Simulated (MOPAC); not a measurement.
# Property calculation, with input and output: CH₈OSi₃

System: CH₈OSi₃, SMILES O[SiH]1[SiH2]C[SiH2]1.
Method: PM6-D3H4X, closed shell, dispersion D3H4X, COSMO solvent acetonitrile (MOPAC 23.2.5).

The geometry was optimised with PM6-D3H4X.

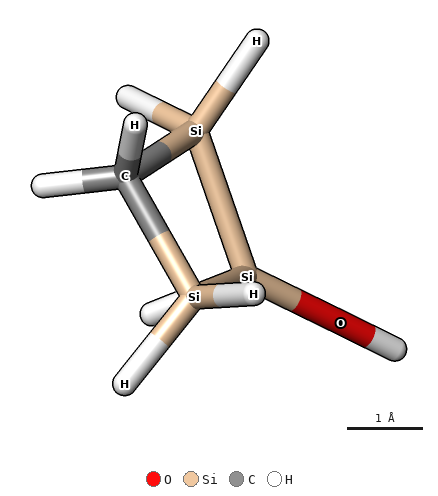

**Figure 1.** The structure (stick view, seen at a tilt). Bond lengths as drawn: C–H 1.12 Å, C–Si 1.89 Å, H–O 0.91 Å, H–Si 1.50 to 1.52 Å, O–Si 1.60 Å and Si–Si 2.08 Å.

## Input file (ch8osi3.mop)
```
PM6-D3H4X EPS=35.7 ENPART 1SCF SUPER BONDS AUX(PRECISION=6) THREADS=1
CH8OSi3 charge 0

O      0.000000 +1     0.000000 +1     0.000000 +1
Si     1.597830 +1     0.000000 +1     0.000000 +1
Si     2.965897 +1     1.570766 +1     0.000000 +1
C      4.190934 +1     0.281219 +1    -0.638711 +1
Si     2.963113 +1    -1.052602 +1    -1.167313 +1
H     -0.913789 +1    -0.003782 +1    -0.000310 +1
H      2.100206 +1    -0.578025 +1     1.311683 +1
H      3.343662 +1     2.094377 +1     1.353855 +1
H      2.939171 +1     2.774515 +1    -0.889166 +1
H      4.760962 +1     0.675361 +1    -1.523743 +1
H      4.934188 +1    -0.060996 +1     0.128059 +1
H      2.935178 +1    -1.203174 +1    -2.656029 +1
H      3.332536 +1    -2.409580 +1    -0.646701 +1
```

Hardware: 1 thread of Arm Neoverse N1, 16 GiB of memory available, shared host.

Launch command:
```bash
mopac ch8osi3.mop
```

## The program's output
```
MOPAC v23.2.5
PM6-D3H4X CALCULATION RESULTS

 *  PM6-D3H4   - CORRECT DISPERSION AND HYDROGEN BOND TERMS USING THE D3H4 METHOD
 *  EPS=35.7   - USE COSMO IMPLICIT SOLVATION MODEL
 *  1SCF       - DO 1 SCF AND THEN STOP
 *  THREADS=1  - MULTI-THREADING NOT USED
 *  AUX        - OUTPUT AUXILIARY INFORMATION
 *  ENPART     - ENERGY TO BE PARTITIONED INTO COMPONENTS
 *  BONDS      - FINAL BOND-ORDER MATRIX TO BE PRINTED
 *  SUPER      - PRINT SUPERDELOCALIZABILITIES
PM6-D3H4X EPS=35.7 ENPART 1SCF SUPER BONDS AUX(PRECISION=6) THREADS=1
 CH8OSi3 charge 0

   ATOM   CHEMICAL          X               Y               Z
  NUMBER   SYMBOL      (ANGSTROMS)     (ANGSTROMS)     (ANGSTROMS)

     1       O          0.00000000  *   0.00000000  *   0.00000000  *
     2      Si          1.59783000  *   0.00000000  *   0.00000000  *
     3      Si          2.96589700  *   1.57076600  *   0.00000000  *
     4       C          4.19093400  *   0.28121900  *  -0.63871100  *
     5      Si          2.96311300  *  -1.05260200  *  -1.16731300  *
     6       H         -0.91378900  *  -0.00378200  *  -0.00031000  *
     7       H          2.10020600  *  -0.57802500  *   1.31168300  *
     8       H          3.34366200  *   2.09437700  *   1.35385500  *
     9       H          2.93917100  *   2.77451500  *  -0.88916600  *
    10       H          4.76096200  *   0.67536100  *  -1.52374300  *
    11       H          4.93418800  *  -0.06099600  *   0.12805900  *
    12       H          2.93517800  *  -1.20317400  *  -2.65602900  *
    13       H          3.33253600  *  -2.40958000  *  -0.64670100  *

          CARTESIAN COORDINATES

    NO.       ATOM           X           Y           Z

     1         O          0.0000      0.0000      0.0000
     2        Si          1.5978      0.0000      0.0000
     3        Si          2.9659      1.5708      0.0000
     4         C          4.1909      0.2812     -0.6387
     5        Si          2.9631     -1.0526     -1.1673
     6         H         -0.9138     -0.0038     -0.0003
     7         H          2.1002     -0.5780      1.3117
     8         H          3.3437      2.0944      1.3539
     9         H          2.9392      2.7745     -0.8892
    10         H          4.7610      0.6754     -1.5237
    11         H          4.9342     -0.0610      0.1281
    12         H          2.9352     -1.2032     -2.6560
    13         H          3.3325     -2.4096     -0.6467

           Empirical Formula: C H8 O Si3  =    13 atoms

      MOLECULAR POINT GROUP   :   Cs

      RHF CALCULATION, NO. OF DOUBLY OCCUPIED LEVELS = 15

 -------------------------------------------------------------------------------
 PM6-D3H4X EPS=35.7 ENPART 1SCF SUPER BONDS AUX(PRECISION=6) THREADS=1
 CH8OSi3 charge 0

     1SCF WAS SPECIFIED, SO BFGS WAS NOT USED
     SCF FIELD WAS ACHIEVED

                              PM6-D3H4X CALCULATION

          FINAL HEAT OF FORMATION =        -83.11643 KCAL/MOL =    -347.75914 KJ/MOL
          VAN DER WAALS AREA      =        152.10 SQUARE ANGSTROMS

          DIELECTRIC ENERGY       =         -0.15651 EV
          COSMO AREA              =        152.10 SQUARE ANGSTROMS
          COSMO VOLUME            =        155.18 CUBIC ANGSTROMS

          IONIZATION POTENTIAL    =          7.920992 EV
          HOMO LUMO ENERGIES (EV) =         -7.921 -0.475
          NO. OF FILLED LEVELS    =         15
          MOLECULAR WEIGHT        =        120.3301         POINT GROUP:  Cs

          MOLECULAR DIMENSIONS (Angstroms)

            Atom       Atom       Distance
            H    10    H     6     5.91480
            H    12    H     8     5.20107
            H    13    H     9     4.18382

          SCF CALCULATIONS        =          2

          WALL-CLOCK TIME         =      0.035 SECONDS
          COMPUTATION TIME        =      0.030 SECONDS

   ATOM   CHEMICAL          X               Y               Z
  NUMBER   SYMBOL      (ANGSTROMS)     (ANGSTROMS)     (ANGSTROMS)

     1       O          0.00000000  *   0.00000000  *   0.00000000  *
     2      Si          1.59783000  *   0.00000000  *   0.00000000  *
     3      Si          2.96589700  *   1.57076600  *   0.00000000  *
     4       C          4.19093400  *   0.28121900  *  -0.63871100  *
     5      Si          2.96311300  *  -1.05260200  *  -1.16731300  *
     6       H         -0.91378900  *  -0.00378200  *  -0.00031000  *
     7       H          2.10020600  *  -0.57802500  *   1.31168300  *
     8       H          3.34366200  *   2.09437700  *   1.35385500  *
     9       H          2.93917100  *   2.77451500  *  -0.88916600  *
    10       H          4.76096200  *   0.67536100  *  -1.52374300  *
    11       H          4.93418800  *  -0.06099600  *   0.12805900  *
    12       H          2.93517800  *  -1.20317400  *  -2.65602900  *
    13       H          3.33253600  *  -2.40958000  *  -0.64670100  *

                             CARTESIAN COORDINATES

   1    O        0.000000000     0.000000000     0.000000000
   2   Si        1.597830000     0.000000000     0.000000000
   3   Si        2.965897000     1.570766000     0.000000000
   4    C        4.190934000     0.281219000    -0.638711000
   5   Si        2.963113000    -1.052602000    -1.167313000
   6    H       -0.913789000    -0.003782000    -0.000310000
   7    H        2.100206000    -0.578025000     1.311683000
   8    H        3.343662000     2.094377000     1.353855000
   9    H        2.939171000     2.774515000    -0.889166000
  10    H        4.760962000     0.675361000    -1.523743000
  11    H        4.934188000    -0.060996000     0.128059000
  12    H        2.935178000    -1.203174000    -2.656029000
  13    H        3.332536000    -2.409580000    -0.646701000

           Empirical Formula: C H8 O Si3  =    13 atoms

      MOLECULAR POINT GROUP   :   Cs

                  EIGENVALUES
 -30.16142 -25.58395 -21.45733 -18.16086 -18.07110 -15.04021 -14.25043 -14.12528
 -13.46212 -11.97745 -11.23752 -11.04670 -10.34366  -9.10246  -7.92099  -0.47507
  -0.20142   0.08262   0.29794   0.41301   0.86398   0.97367   1.45051   1.53831
   1.79687   2.12388   2.23782   2.49158   2.55099   2.62043   2.96149   3.10729
   3.53993   3.78625   4.06831   4.39711   4.51579   4.71465   4.86085   4.90615
   5.86386   6.45987   6.81733

           SUPERDELOCALIZABILITIES

 Mulliken electronegativity:        4.198033
 Parr & Pople absolute hardness:    3.722959
 Schuurmann MO shift alpha:        -4.198033

 Ehomo:                            -7.920992
 Elumo:                            -0.475074

  a   n        Dn(r)        De(r)   q(r) - Z(r)

  O   1    -0.184075    -0.524337    -6.560400
 Si   2    -2.453027    -0.509858    -3.753201
 Si   3    -2.361699    -0.562342    -4.134538
  C   4    -0.886392    -0.372273    -2.792310
 Si   5    -2.007788    -0.610168    -4.946486

 Total:    -7.892980    -2.578979

  a   n        piS(r)

  O   1    -0.097783
 Si   2    -0.344724
 Si   3    -0.341103
  C   4    -0.207586
 Si   5    -0.340180

 Total:    -1.331376

  a   n       homo-1         homo         lumo       lumo+1

  O   1     3.277315     1.432750     0.436987     0.770089
 Si   2    37.951672    29.949663    49.307654    58.530872
 Si   3    18.004060    33.524612    44.930728    28.152601
  C   4     7.001265    30.225526     5.185029     2.589754
 Si   5    11.362245     5.367543    17.838248    19.884549

              NET ATOMIC CHARGES AND DIPOLE CONTRIBUTIONS

  ATOM NO.   TYPE          CHARGE      No. of ELECS.   s-Pop       p-Pop       d-Pop
    1          O          -0.560398        6.5604     1.56800     4.99239
    2         Si           0.246797        3.7532     1.17989     1.69955     0.87376
    3         Si           0.189066        3.8109     1.22617     2.03457     0.55019
    4          C          -0.912660        4.9127     1.08378     3.82888
    5         Si           0.195501        3.8045     1.22383     2.02870     0.55197
    6          H           0.381026        0.6190     0.61897
    7          H           0.004089        0.9959     0.99591
    8          H           0.007651        0.9923     0.99235
    9          H          -0.018716        1.0187     1.01872
   10          H           0.239735        0.7603     0.76026
   11          H           0.239077        0.7609     0.76092
   12          H          -0.021048        1.0210     1.02105
   13          H           0.009879        0.9901     0.99012
 DIPOLE           X         Y         Z       TOTAL
 POINT-CHG.    -1.765    -0.271     0.489     1.851
 HYBRID         0.503     0.183    -0.375     0.654
 SUM           -1.261    -0.088     0.114     1.269

          ATOMIC ORBITAL ELECTRON POPULATIONS

     Atom    s        px        py        pz      x^2-y^2     xz        z^2       yz        xy
    1  O   1.56800   1.38292   1.80007   1.80941
    2 Si   1.17989   0.33370   0.64756   0.71829   0.18815   0.23671   0.10839   0.09110   0.24941
    3 Si   1.22617   0.63594   0.68076   0.71788   0.11153   0.03952   0.10654   0.17973   0.11286
    4  C   1.08378   1.25033   1.34433   1.23423
    5 Si   1.22383   0.63108   0.67312   0.72450   0.13485   0.05050   0.19494   0.06949   0.10219
    6  H   0.61897
    7  H   0.99591
    8  H   0.99235
    9  H   1.01872
   10  H   0.76026
   11  H   0.76092
   12  H   1.02105
   13  H   0.99012

          BONDING CONTRIBUTION OF EACH M.O.

  1.3744  1.9984  1.7523  1.7102  1.8156  1.6972  0.7546  1.0983  1.8781  1.9792
  2.0723  2.0189  1.7938  2.0509  2.1781 -0.4517 -0.3433 -0.3868 -0.2755 -1.0661
 -0.5501 -0.7786 -0.6650 -0.6556 -0.4985 -0.1967 -0.3819 -0.2817 -0.4747 -1.0224
 -0.7628 -0.5610 -1.5267 -1.0288 -1.3939 -1.4080 -1.5487 -1.5631 -1.6787 -1.5296
 -1.8257 -1.5512 -1.7654

            (VALENCIES)   BOND ORDERS

     1  O     (2.226)     2 Si 1.359     6  H 0.833

     2 Si     (4.422)     1  O 1.359     5 Si 0.975     3 Si 0.974     7  H 0.915     4  C 0.129    13  H 0.013
                          8  H 0.013    12  H 0.013     9  H 0.012     6  H 0.012

     3 Si     (4.018)     2 Si 0.974     9  H 0.961     8  H 0.958     4  C 0.900     5 Si 0.113     7  H 0.035
                         10  H 0.026    11  H 0.022    13  H 0.010

     4  C     (3.747)     5 Si 0.902     3 Si 0.900    11  H 0.892    10  H 0.881     2 Si 0.129

     5 Si     (4.020)     2 Si 0.975    12  H 0.960    13  H 0.958     4  C 0.902     3 Si 0.113     7  H 0.035
                         10  H 0.026    11  H 0.022     8  H 0.010

     6  H     (0.855)     1  O 0.833     2 Si 0.012

     7  H     (1.000)     2 Si 0.915     3 Si 0.035     5 Si 0.035

     8  H     (1.000)     3 Si 0.958     2 Si 0.013     5 Si 0.010

     9  H     (1.000)     3 Si 0.961     2 Si 0.012

    10  H     (0.943)     4  C 0.881     5 Si 0.026     3 Si 0.026

    11  H     (0.943)     4  C 0.892     5 Si 0.022     3 Si 0.022

    12  H     (1.000)     5 Si 0.960     2 Si 0.013

    13  H     (1.000)     5 Si 0.958     2 Si 0.013     3 Si 0.010

            For more detail of energy partitioning, add keyword 'LARGE'

                    Total contribution from hydrogen bonds:         0.000 disp.:   -1.118 Tot:    -1.118 kcal/mol

***  SUMMARY OF ENERGY PARTITION  ***
 ---------------------------------------
     ONE-CENTER TERMS

 ELECTRON-NUCLEAR  (ONE-ELECTRON)        -1046.6644 EV
 ELECTRON-ELECTRON (TWO-ELECTRON)          447.1652 EV

 TOTAL OF ONE-CENTER TERMS                -599.4992 EV
 ---------------------------------------
     TWO-CENTER TERMS

 RESONANCE ENERGY                         -139.6146 EV
 EXCHANGE ENERGY                           -53.4642 EV

 EXCHANGE + RESONANCE ENERGY:             -193.0788 EV

 ELECTRON-ELECTRON REPULSION              1675.1743 EV
 ELECTRON-NUCLEAR ATTRACTION             -3412.3695 EV
 NUCLEAR-NUCLEAR REPULSION                1786.5351 EV

 TOTAL ELECTROSTATIC INTERACTION            49.3399 EV

 GRAND TOTAL OF TWO-CENTER TERMS          -143.7389 EV
 ---------------------------------------
 ETOT (EONE + ETWO)                       -743.2381 EV

 *                    *
 * JOB ENDED NORMALLY *
 *                    *

 TOTAL JOB TIME:             0.05 SECONDS

 == MOPAC DONE ==
```

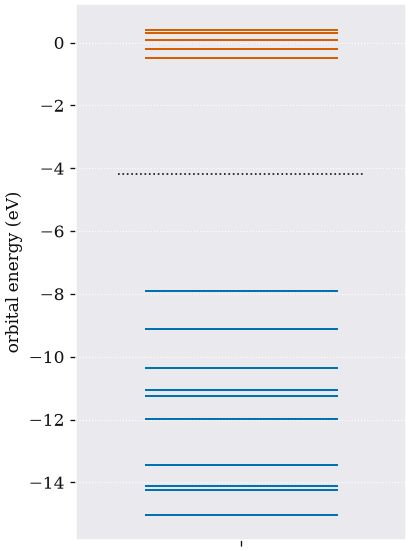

**Figure 2.** Orbital energies near the frontier; the dotted line parts filled from empty levels, and levels within 0.02 eV of each other stand side by side. Highest filled −7.92 eV, lowest empty −0.48 eV, 7.44 eV apart.

## Results in brief

- outcome: converged
- heat of formation: −83.12 kcal/mol
- basis functions: 43
- HOMO: −7.92 eV
- LUMO: −0.47 eV
- dipole moment: 1.27 D
- peak memory: 0.12 GiB

## Remarks

MOPAC's energies along a path are heats of formation.
